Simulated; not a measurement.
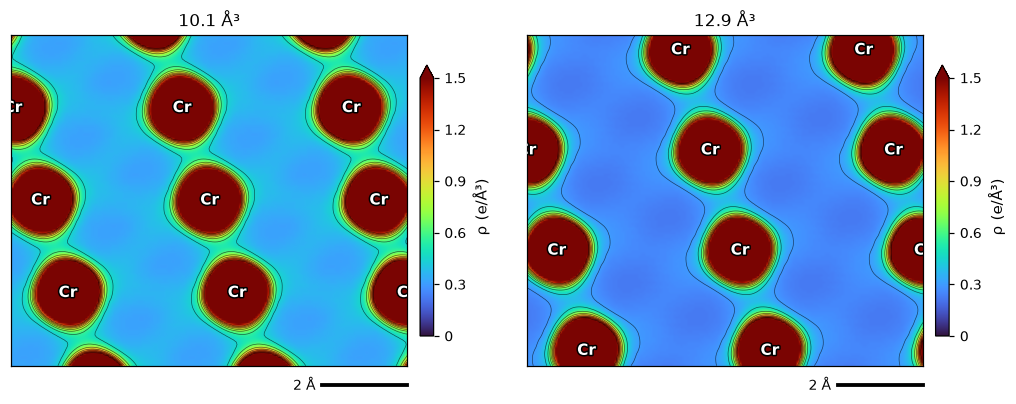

Cr. The valence charge density (pseudo) of cells scaled evenly to different volumes (given per atom above each panel), on the (11̄0) plane of each (indices in the axes of the cell below), at one length scale and on one colour scale.

A generated structure, not necessarily the stable one; the program warned that a starting moment wasn't kept; spin-polarised, but the moments vanished.

The calculation used an electronic-structure code, DFT, r2SCAN, plane waves (500 eV) with PAW, scalar-relativistic.

Core electrons are frozen (PAW), and the valence fields are smoothed inside the atomic spheres.

The largest cell:

```
CELL_PARAMETERS angstrom
-1.79829 1.79817 1.22877
1.79817 -1.79829 1.22877
2.92013 2.92013 -1.22900
ATOMIC_POSITIONS crystal
Cr 0.00001 0.99999 0.00000
Cr 0.74999 0.25001 0.50000
```

| volume (Å³/atom) | Cr–Cr contact in the plane (Å) | ρ at its midpoint (e/Å³) | pressure (GPa) | 
| --- | --- | --- | --- |
| 10.14 | 2.268 | 0.524 | 43.7 | 
| 12.44 | 2.428 | ? | ? | 
| 12.90 | 2.458 | 0.383 | −23.6 | 

### Estimate the missing row, and compare with the calculation.

Over the known rows ln ρ falls by 1.65 per Å of Cr–Cr distance (the line through the two), which gives 0.402 e/Å³ at 2.428 Å; the calculation gives 0.401 e/Å³. For the pressure, a straight line in volume between the neighbouring rows gives −12.4 GPa; the calculation gives −17.3, lower because pressure rises ever faster on compression.

Cost: 3 timed runs behind this (r2SCAN equation of state; inputs of 2 atoms) took 2.7 to 4.7 min of wall time each, on 2 threads of Intel Xeon Platinum 8259CL (Skylake/Cascade Lake). Launch command: `dft run input.yaml --threads 2 --pin off --max-ram 6144MiB --backend cpu --events-out ev --progress --plain --runs-dir out`. The hosts were shared with other jobs. The program was a development build.
